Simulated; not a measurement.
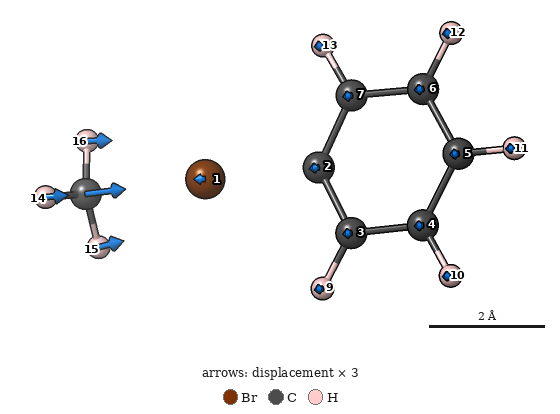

A saddle-point search of C7H8Br (multiplicity 2) (coarse preliminary run). The starting structure is drawn; blue arrows show the displacements, magnified 3 times. The two geometries are superimposed by the best rigid fit.

The picture is a ball-and-stick view, seen from a free direction.

The reaction that was planned forms Br1–C8 and breaks Br1–C2 (atoms numbered from 1 in input order).

These are results of UKS PBE0-D4/def2-SVP, not measurements.

Which element moves most?

Carbon: up to 0.27 Å, against 0.18 Å for hydrogen.

What happened in the run?

The search converged after 11 steps with a largest force component of 0.0064 eV/Å and a curvature of −10.71 eV/Å² along the mode that it followed. The largest move after the best rigid fit is that of a C atom, 0.27 Å. Largest moves by element: C 0.27 Å, H 0.18 Å, Br 0.08 Å. Among the contacts that change: Br–C 2.436 → 2.112 Å. Bond angles that change, for instance: H–C–H 117.5° → 113.5°. The run took about 120 s of wall time on a shared GPU.

Hardware: one NVIDIA H100 GPU, with 4 threads (processor not recorded). The GPU was shared with other jobs. The program was a development build.
